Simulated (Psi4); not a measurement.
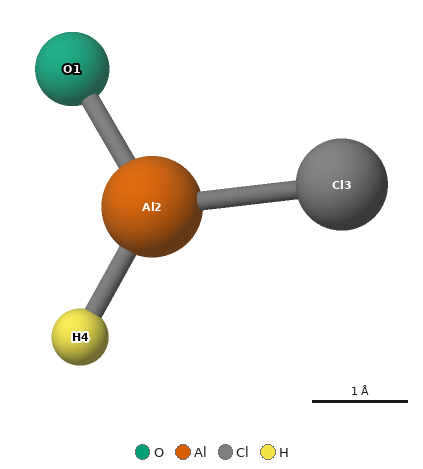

*The structure as given in the input (ball-and-stick view, seen at a tilt; atoms are numbered from 1 in the order of the input). Sticks mark near contacts.*

# Excited-state calculation of AlHClO

- system: AlHClO, multiplicity 2, SMILES [O][AlH][Cl]
- method: TDA (wB97X-D)/6-31+G*, UKS (Psi4 1.11)

The geometry was optimised with wB97X-D/6-31+G*.

The input (calc.in):
```python
memory 1.6 GB

molecule molecule1 {
  0 2
  O      0.53510052    -1.87578750     2.66700261
  Al     0.27670126     0.12278307     0.04921981
  Cl    -2.86171432    -0.43449528    -2.28333151
  H      2.35092701     2.18535866    -0.41884835
  units bohr
}

set {
  basis     6-31+G*
  reference uks
  save_jk   true
}

from psi4.driver.procrouting.response.scf_response import tdscf_excitations
result, w = energy('wb97x-d', return_wfn=True)
states = tdscf_excitations(w, states=4, tda=True)
print_variables()
```

Command:
```bash
psi4 -n 1 calc.in calc.out
```

Log:
```
Psi4 1.11 release

   => Loading Basis Set <=

    Name: 6-31+G*
    Role: ORBITAL
    Keyword: BASIS

   => WB97X-D: Empirical Dispersion <=

    Chai and Head-Gordon Dispersion Correction

        s6 =       1.000000

         ---------------------------------------------------------
                                   SCF
                              UKS Reference
                        1 Threads,   1525 MiB Core
         ---------------------------------------------------------

  ==> Geometry <==

    Molecular point group: c1
    Full point group: C1

    Geometry (in Bohr), charge = 0, multiplicity = 2:

       Center              X                  Y                   Z               Mass
    ------------   -----------------  -----------------  -----------------  -----------------
         O            1.569598197958    -1.373191509009     3.126529716971    15.994914619570
         AL           1.311198937958     0.625379060991     0.508746916971    26.981538530000
         CL          -1.827216642042     0.068100710991    -1.823804403029    34.968852682000
         H            3.385424687958     2.687954650991     0.040678756971     1.007825032230

  Running in c1 symmetry.

  Rotational constants: A =      0.83075  B =      0.12824  C =      0.11109 [cm^-1]
  Rotational constants: A =  24905.40183  B =   3844.43239  C =   3330.35428 [MHz]
  Nuclear repulsion =  118.101324641853324

  Charge       = 0
  Multiplicity = 2
  Electrons    = 39
  Nalpha       = 20
  Nbeta        = 19

  ==> Algorithm <==

  SCF Algorithm Type is DF.
  DIIS enabled.
  MOM disabled.
  Fractional occupation disabled.
  Guess Type is SAD.
  Energy threshold   = 1.00e-06
  Density threshold  = 1.00e-06
  Integral threshold = 1.00e-12

  ==> Primary Basis <==

  Basis Set: 6-31+G*
    Blend: 6-31+G*
    Number of shells: 30
    Number of basis functions: 67
    Number of Cartesian functions: 67
    Spherical Harmonics?: false
    Max angular momentum: 2

  ==> DFT Potential <==

   => LibXC <=

    Version 7.1.2

   => Composite Functional: WB97X-D <=

    wB97X-D Hyb-GGA Exchange-Correlation Functional

    Deriv               =              1
    GGA                 =           TRUE
    Meta                =          FALSE

    Exchange Hybrid     =           TRUE
    MP2 Hybrid          =          FALSE

   => Exchange-Correlation Functionals <=

    1.0000   wB97X-D range-separated functional

   => Exact (HF) Exchange <=

    0.7780            HF,LR [omega = 0.2000]
    0.2220               HF

   => LibXC Density Thresholds  <==

    XC_HYB_GGA_XC_WB97X_D:  1.00E-14

   => Molecular Quadrature <=

    Radial Scheme          =       TREUTLER
    Pruning Scheme         =           NONE
    Nuclear Scheme         =       TREUTLER

    Blocking Scheme        =         OCTREE
    BS radius alpha        =              1
    Pruning alpha          =              1
    Radial Points          =             75
    Spherical Points       =            302
    Total Points           =          88127
    Total Blocks           =            733
    Max Points             =            256
    Max Functions          =             66
    Weights Tolerance      =       1.00E-15

   => Loading Basis Set <=

    Name: (6-31+G* AUX)
    Role: JKFIT
    Keyword: DF_BASIS_SCF

  ==> Integral Setup <==

  DFHelper Memory: AOs need 0.045 GiB; user supplied 0.973 GiB.
  SCF_SUBTYPE=INCORE selected. In-core MEM_DF algorithm will be used.
  Using in-core AOs.

  ==> MemDFJK: Density-Fitted J/K Matrices <==

    J tasked:                   Yes
    K tasked:                   Yes
    wK tasked:                  Yes
    Omega:                2.000E-01
    Memory [MiB]:               996
    Algorithm:                 Core
    Schwarz Cutoff:           1E-12
    Mask sparsity (%):       0.7574
    Fitting Condition:        1E-10

   => Auxiliary Basis Set <=

  Basis Set: (6-31+G* AUX)
    Blend: HEAVY-AUG-CC-PVDZ-JKFIT
    Number of shells: 117
    Number of basis functions: 426
    Number of Cartesian functions: 426
    Spherical Harmonics?: false
    Max angular momentum: 3

  Cached 100.0% of DFT collocation blocks in 0.144 [GiB].

  Minimum eigenvalue in the overlap matrix is 2.5882978211E-03.
  Reciprocal condition number of the overlap matrix is 3.5628445713E-04.
    Using symmetric orthogonalization.

  ==> Pre-Iterations <==

  SCF Guess: Superposition of Atomic Densities via on-the-fly atomic UHF (no occupation information).

   -------------------------
    Irrep   Nso     Nmo
   -------------------------
     A         67      67
   -------------------------
    Total      67      67
   -------------------------

  ==> Iterations <==

                           Total Energy        Delta E     RMS |[F,P]|

   @DF-UKS iter SAD:  -777.51664979212967   -7.77517e+02   0.00000e+00
   @DF-UKS iter   1:  -777.87907836117404   -3.62429e-01   1.37821e-02 DIIS/ADIIS
   @DF-UKS iter   2:  -773.12573928337531    4.75334e+00   3.62697e-02 DIIS/ADIIS
   @DF-UKS iter   3:  -778.31577362070072   -5.19003e+00   5.76232e-03 DIIS/ADIIS
   @DF-UKS iter   4:  -778.37288142596913   -5.71078e-02   3.24424e-03 DIIS/ADIIS
   @DF-UKS iter   5:  -778.39423170784983   -2.13503e-02   2.07927e-03 DIIS/ADIIS
   @DF-UKS iter   6:  -778.41099969508866   -1.67680e-02   3.23917e-04 DIIS/ADIIS
   @DF-UKS iter   7:  -778.41243011503889   -1.43042e-03   1.70389e-04 DIIS/ADIIS
   @DF-UKS iter   8:  -778.41310868551943   -6.78570e-04   1.63890e-04 DIIS/ADIIS
   @DF-UKS iter   9:  -778.41378562242517   -6.76937e-04   9.14799e-05 DIIS
   @DF-UKS iter  10:  -778.41425380964927   -4.68187e-04   5.01870e-05 DIIS
   @DF-UKS iter  11:  -778.41438294950751   -1.29140e-04   1.70837e-05 DIIS
   @DF-UKS iter  12:  -778.41439031045775   -7.36095e-06   5.82831e-06 DIIS
   @DF-UKS iter  13:  -778.41439060332527   -2.92868e-07   1.50257e-06 DIIS
   @DF-UKS iter  14:  -778.41439064180508   -3.84798e-08   5.01478e-07 DIIS
  Energy and wave function converged.

  ==> Post-Iterations <==

   Electrons on quadrature grid:
      Nalpha   =   19.9999712205 ; deviation = -2.878e-05
      Nbeta    =   18.9999835733 ; deviation = -1.643e-05
      Ntotal   =   38.9999547938 ; deviation = -4.521e-05

   @Spin Contamination Metric:   3.930432152E-03
   @S^2 Expected:                7.500000000E-01
   @S^2 Observed:                7.539304322E-01
   @S   Expected:                5.000000000E-01
   @S   Observed:                5.000000000E-01

    Orbital Energies [Eh]
    ---------------------

    Alpha Occupied:

       1A   -101.720905     2A    -56.256668     3A    -19.342427
       4A     -9.593541     5A     -7.338732     6A     -7.334434
       7A     -7.333900     8A     -4.311352     9A     -2.854265
      10A     -2.849809    11A     -2.847302    12A     -1.083562
      13A     -0.927719    14A     -0.544424    15A     -0.517265
      16A     -0.476987    17A     -0.454077    18A     -0.446697
      19A     -0.430035    20A     -0.420743

    Alpha Virtual:

      21A      0.012268    22A      0.030686    23A      0.062083
      24A      0.065516    25A      0.089881    26A      0.102668
      27A      0.132643    28A      0.137932    29A      0.156862
      30A      0.165477    31A      0.196843    32A      0.213719
      33A      0.260961    34A      0.276316    35A      0.297747
      36A      0.318740    37A      0.343012    38A      0.350716
      39A      0.372058    40A      0.417934    41A      0.490141
      42A      0.569125    43A      0.571106    44A      0.639806
      45A      0.710494    46A      0.718424    47A      0.751679
      48A      0.777714    49A      0.858923    50A      0.946058
      51A      0.951270    52A      0.994432    53A      1.032966
      54A      1.206493    55A      1.245361    56A      1.256628
      57A      1.299861    58A      1.365290    59A      1.627743
      60A      1.827757    61A      1.836670    62A      1.978651
      63A      1.993088    64A      2.153051    65A      2.513327
      66A      4.074154    67A      4.381135

    Beta Occupied:

       1A   -101.720773     2A    -56.256849     3A    -19.321434
       4A     -9.593394     5A     -7.338387     6A     -7.334358
       7A     -7.333680     8A     -4.311587     9A     -2.854540
      10A     -2.850040    11A     -2.847587    12A     -1.005242
      13A     -0.926446    14A     -0.536640    15A     -0.461576
      16A     -0.452128    17A     -0.439428    18A     -0.416068
      19A     -0.415161

    Beta Virtual:

      20A     -0.110094    21A      0.014076    22A      0.033415
      23A      0.064541    24A      0.066106    25A      0.089097
      26A      0.104301    27A      0.133768    28A      0.138126
      29A      0.156663    30A      0.165709    31A      0.196702
      32A      0.232943    33A      0.264678    34A      0.278856
      35A      0.306824    36A      0.320356    37A      0.343772
      38A      0.350110    39A      0.374604    40A      0.417478
      41A      0.489386    42A      0.570598    43A      0.571819
      44A      0.642869    45A      0.710693    46A      0.718898
      47A      0.753933    48A      0.778488    49A      0.865929
      50A      0.946588    51A      0.953187    52A      0.998771
      53A      1.033525    54A      1.218669    55A      1.261054
      56A      1.307664    57A      1.328138    58A      1.368324
      59A      1.646726    60A      1.888952    61A      1.896546
      62A      2.005443    63A      2.036689    64A      2.153221
      65A      2.542767    66A      4.112076    67A      4.381932

    Final Occupation by Irrep:
              A
    DOCC [    19 ]
    SOCC [     1 ]
    NA   [    20 ]
    NB   [    19 ]

  @DF-UKS Final Energy:  -778.41439064180508

   => Energetics <=

    Nuclear Repulsion Energy =            118.1013246418533242
    One-Electron Energy =               -1311.7429811060799238
    Two-Electron Energy =                 455.6560592223970616
    DFT Exchange-Correlation Energy =     -40.4282275407655902
    Empirical Dispersion Energy =          -0.0005658592099367
    VV10 Nonlocal Energy =                  0.0000000000000000
    Total Energy =                       -778.4143906418050847

  UHF NO Occupations:
  HONO-2 :   18  A 1.9994104
  HONO-1 :   19  A 1.9991778
  HONO-0 :   20  A 1.0000000
  LUNO+0 :   21  A 0.0008222
  LUNO+1 :   22  A 0.0005896
  LUNO+2 :   23  A 0.0003854
  LUNO+3 :   24  A 0.0001638

Computation Completed

Properties will be evaluated at   0.000000,   0.000000,   0.000000 [a0]

Properties computed using the SCF density matrix

 Multipole Moments:

 ------------------------------------------------------------------------------------
     Multipole            Electronic (a.u.)      Nuclear  (a.u.)        Total (a.u.)
 ------------------------------------------------------------------------------------

 L = 1.  Multiply by 2.5417464519 to convert [e a0] to [Debye]
 Dipole X            :         -1.5474347            1.9251136            0.3776789
 Dipole Y            :         -0.4971537            0.9900625            0.4929088
 Dipole Z            :         -0.8866784            0.6619516           -0.2247268
 Magnitude           :                                                    0.6603806

 ------------------------------------------------------------------------------------

	total time  =          7 seconds =       0.12 minutes

******************************************************************************************
**********                               WARNING                                **********
**********       The names of excited state variables changed between 1.5       **********
**********     and 1.6. For a quick solution, remove the symmetry specifier     **********
**********   from the variable name. For full details, see 'Notes on Psivars'   **********
**********                        in the documentation.                         **********
******************************************************************************************

         ---------------------------------------------------------
                         TDSCF excitation energies
         ---------------------------------------------------------

  ==> Options <==

     Residual threshold  : 1.0000e-04
     Initial guess       : denominators
     Reference           : UHF
     Solver type         : TDA (Davidson)

  ==> Requested Excitations <==

      4 singlet states with A symmetry

  ==> Seeking the lowest 4 singlet states with A symmetry

                         Generalized Davidson Solver

  ==> Options <==

    Max number of iterations        = 60
    Eigenvector tolerance           = 1.0000e-04
    Max number of expansion vectors = 800

  => Iterations <=
                           Max[D[value]]     Max[|R|]   # vectors
  DavidsonSolver iter   1:   1.71456e-01  7.44354e-02     16
  DavidsonSolver iter   2:   7.60244e-03  1.61628e-02     20
  DavidsonSolver iter   3:   1.73185e-04  3.66342e-03     24
  DavidsonSolver iter   4:   1.93374e-05  1.35813e-03     28
  DavidsonSolver iter   5:   2.19584e-06  4.72701e-04     32
  DavidsonSolver iter   6:   2.83483e-07  1.50728e-04     34
  DavidsonSolver iter   7:   2.13503e-08  7.68416e-05     35      Converged

******************************************************************************************
**********                               WARNING                                **********
**********  Length-gauge rotatory strengths are **NOT** gauge-origin invariant  **********
******************************************************************************************

                                    Excitation Energy         Total Energy        Oscillator Strength             Rotatory Strength
     #   Sym: GS->ES (Trans)        au              eV              au          au (length)    au (velocity)    au (length)    au (velocity)
    ---- -------------------- --------------- --------------- --------------- --------------- --------------- --------------- ---------------
     1        A->A (1 A)       0.01846         0.50222        -778.39593       0.0000          0.0001         -0.0000         -0.0000
     2        A->A (1 A)       0.05594         1.52216        -778.35845       0.0001          0.0004          0.0000          0.0000
     3        A->A (1 A)       0.15925         4.33349        -778.25514       0.0007          0.0008         -0.0000          0.0000
     4        A->A (1 A)       0.17015         4.62997        -778.24424       0.0007          0.0014          0.0000          0.0000

Contributing excitations
Only contributions with abs(coeff) > 1.00e-01 will be printed:

Excited State    1 (1 A):   0.01846 au   2468.72 nm f = 0.0000
Alpha orbitals:
  Sums of squares: Xssq =  1.455260e-03
Beta orbitals:
  Sums of squares: Xssq =  9.985447e-01
     17a (b) ->  20a (b)    0.403928 (16.316%)
     19a (b) ->  20a (b)    0.904857 (81.877%)

Excited State    2 (1 A):   0.05594 au   814.53 nm f = 0.0001
Alpha orbitals:
  Sums of squares: Xssq =  1.556610e-03
Beta orbitals:
  Sums of squares: Xssq =  9.984434e-01
     14a (b) ->  20a (b)    0.258391 ( 6.677%)
     15a (b) ->  20a (b)    0.550362 (30.290%)
     16a (b) ->  20a (b)    0.527567 (27.833%)
     18a (b) ->  20a (b)    0.578767 (33.497%)

Excited State    3 (1 A):   0.15925 au   286.11 nm f = 0.0007
Alpha orbitals:
  Sums of squares: Xssq =  2.108723e-03
Beta orbitals:
  Sums of squares: Xssq =  9.978913e-01
     14a (b) ->  20a (b)   -0.149257 ( 2.228%)
     15a (b) ->  20a (b)   -0.488950 (23.907%)
     16a (b) ->  20a (b)   -0.292214 ( 8.539%)
     18a (b) ->  20a (b)    0.802703 (64.433%)

Excited State    4 (1 A):   0.17015 au   267.79 nm f = 0.0007
Alpha orbitals:
  Sums of squares: Xssq =  4.712097e-04
Beta orbitals:
  Sums of squares: Xssq =  9.995288e-01
     17a (b) ->  20a (b)   -0.908760 (82.584%)
     19a (b) ->  20a (b)    0.407610 (16.615%)

******************************************************************************************
**********                               WARNING                                **********
**********       The names of excited state variables changed between 1.5       **********
**********     and 1.6. For a quick solution, remove the symmetry specifier     **********
**********   from the variable name. For full details, see 'Notes on Psivars'   **********
**********                        in the documentation.                         **********
******************************************************************************************

  Variable Map:
  ----------------------------------------------------------------------------
  "CURRENT ENERGY"                       =>    -778.414390641805
  "CURRENT REFERENCE ENERGY"             =>    -778.414390641805
  "DD SOLVATION ENERGY"                  =>       0.000000000000
  "DFT FUNCTIONAL TOTAL ENERGY"          =>    -778.413824782595
  "DFT TOTAL ENERGY"                     =>    -778.414390641805
  "DFT VV10 ENERGY"                      =>       0.000000000000
  "DFT XC ENERGY"                        =>     -40.428227540766
  "DISPERSION CORRECTION ENERGY"         =>      -0.000565859210
  "GRID ELECTRONS ALPHA"                 =>      19.999971220478
  "GRID ELECTRONS BETA"                  =>      18.999983573288
  "GRID ELECTRONS TOTAL"                 =>      38.999954793766
  "NUCLEAR REPULSION ENERGY"             =>     118.101324641853
  "ONE-ELECTRON ENERGY"                  =>   -1311.742981106080
  "PCM POLARIZATION ENERGY"              =>       0.000000000000
  "PE ENERGY"                            =>       0.000000000000
  "SCF ITERATION ENERGY"                 =>    -778.414390641805
  "SCF ITERATIONS"                       =>      14.000000000000
  "SCF TOTAL ENERGY"                     =>    -778.414390641805
  "TWO-ELECTRON ENERGY"                  =>     455.656059222397
  "WB97X-D DISPERSION CORRECTION ENERGY" =>      -0.000565859210
  "XC GRID RADIAL POINTS"                =>      75.000000000000
  "XC GRID SPHERICAL POINTS"             =>     302.000000000000
  "XC GRID TOTAL POINTS"                 =>   88127.000000000000

  Array Variable Map:
  ----------------------------------------------------------------------------
  "CURRENT DIPOLE"                       =>       0.377678860635 ... -0.224726818087 1 by 3
  "SCF DIPOLE"                           =>       0.377678860635 ... -0.224726818087 1 by 3
  "SCF TOTAL ENERGIES"                   =>    -777.516649792130 ... -778.414390641805 1 by 15

    Psi4 run time: 0:00:22.95
```

Results in brief:

| quantity | value |
| --- | --- |
| outcome | converged |
| total energy | −778.414391 hartree |
| dispersion energy | −0.000566 hartree |
| basis functions | 67 |
| ⟨S²⟩ | 0.754 |
| dipole moment | 1.68 D |
| lowest excitation | 0.50 eV |
| hardware | 1 thread of AMD EPYC (Zen 3), 192 GiB of memory available, shared host |
| wall time | 26 s |
| peak memory | 0.39 GiB |
